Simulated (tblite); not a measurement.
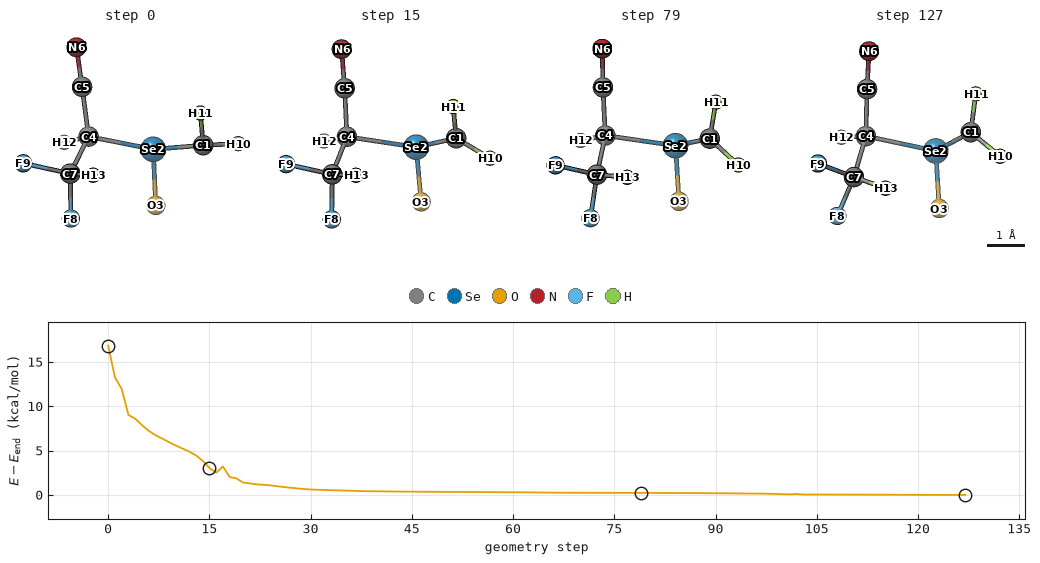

Frames of a relaxation of C₄H₄F₂NOSe (multiplicity 2), marked on the history of the run. The picture is a ball-and-stick view, seen at a tilt.

The calculation used GFN2-xTB geometry optimisation, gas phase in tblite 0.8.0. 

**What happens along the run?**

After 127 geometry steps the energy has fallen by 16.8 kcal/mol. The atom that moves furthest after the best rigid fit is H10 (0.96 Å). By element the largest moves are H 0.96 Å, F 0.54 Å, C 0.50 Å, N 0.39 Å, O 0.36 Å, Se 0.20 Å. Near-neighbour distances that change, for instance: Se2–C4 1.913 → 2.093 Å, C1–Se2 1.936 → 1.839 Å, Se2–O3 1.651 → 1.586 Å, C4–C5 1.460 → 1.424 Å. Among the angles between lasting bonds that change: C1–Se2–C4 114.9° → 98.4°, H10–C1–H11 108.2° → 117.7°, Se2–C1–H10 106.9° → 115.7°. Cost: 0.88 s on 1 thread of Arm Neoverse V1 (shared host). From step 0 to 15: H10 moves most (0.58 Å), energy −13.8 kcal/mol. From step 15 to 79: H10 moves most (0.49 Å), energy −2.82 kcal/mol. From step 79 to 127: O and F atoms move most (0.40 Å), energy −0.23 kcal/mol.

| step | E − E(0), kcal/mol |
| --- | --- |
| 0 | 0.00 |
| 1 | -3.56 |
| 2 | -4.88 |
| 3 | -7.81 |
| 4 | -8.23 |
| 5 | -8.96 |
| 6 | -9.60 |
| 7 | -10.10 |
| 8 | -10.47 |
| 9 | -10.88 |
| 10 | -11.26 |
| 16 | -14.32 |
| 22 | -15.65 |
| 28 | -16.10 |
| 35 | -16.35 |
| 41 | -16.44 |
| 47 | -16.48 |
| 53 | -16.50 |
| 59 | -16.53 |
| 65 | -16.58 |
| 72 | -16.60 |
| 78 | -16.60 |
| 84 | -16.61 |
| 90 | -16.64 |
| 96 | -16.68 |
| 102 | -16.73 |
| 109 | -16.80 |
| 115 | -16.81 |
| 121 | -16.83 |
| 127 | -16.84 |
